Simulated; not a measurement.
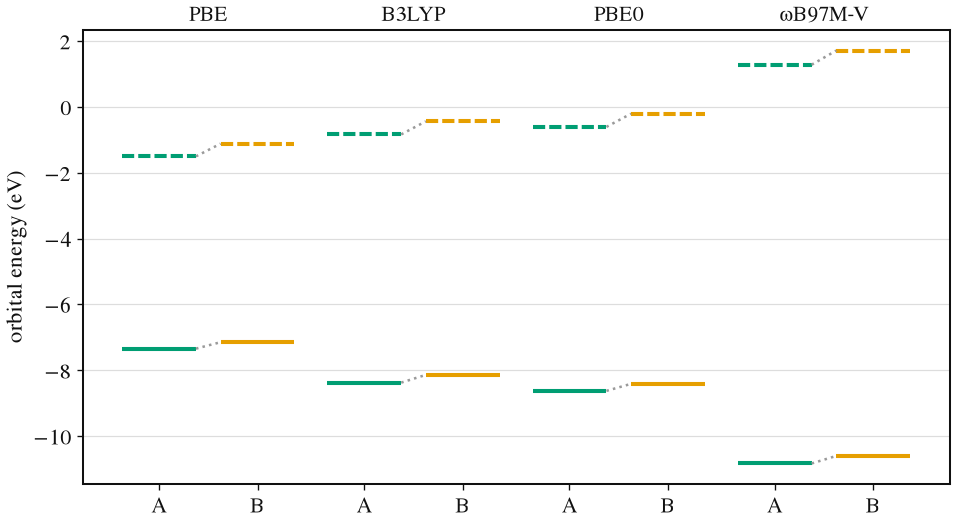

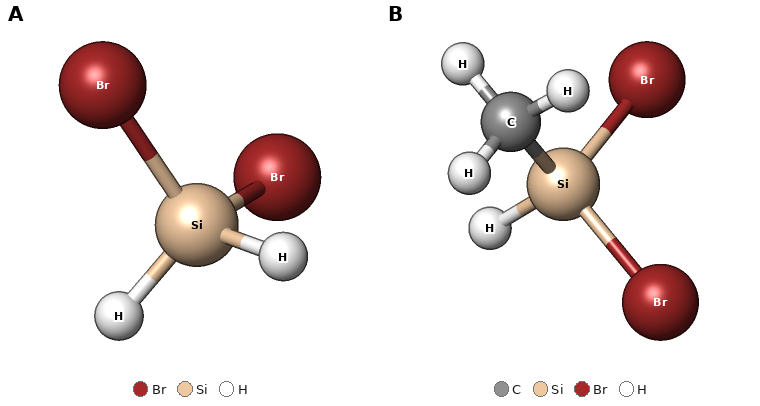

One change: A, SiH₂Br₂ (SMILES Br[SiH2]Br), becomes B, CH₄Br₂Si (SMILES C[SiH](Br)Br). H on Si is replaced by CH₃. HOMO (solid) and LUMO (dashed) computed in def2-TZVPP at PBE0-D4/def2-TZVP geometries, both minima by their frequencies, gas phase. Empty levels above zero depend strongly on the basis.

Question: What does the change do to HOMO and LUMO?

Answer: PBE: the HOMO rises by 0.20 eV, the LUMO rises by 0.39 eV, and the separation goes from 5.84 to 6.03 eV. B3LYP: the HOMO rises by 0.23 eV, the LUMO rises by 0.40 eV, and the separation goes from 7.54 to 7.70 eV. PBE0: the HOMO rises by 0.21 eV, the LUMO rises by 0.40 eV, and the separation goes from 8.02 to 8.21 eV. ωB97M-V: the HOMO rises by 0.23 eV, the LUMO rises by 0.43 eV, and the separation goes from 12.11 to 12.31 eV.

Question: Do the functionals agree on the effect?

Answer: They agree on the direction for both levels; the HOMO shift lies between 0.20 and 0.23 eV and the LUMO shift between 0.39 and 0.43 eV, while the separations themselves differ by up to 6.3 eV between functionals.
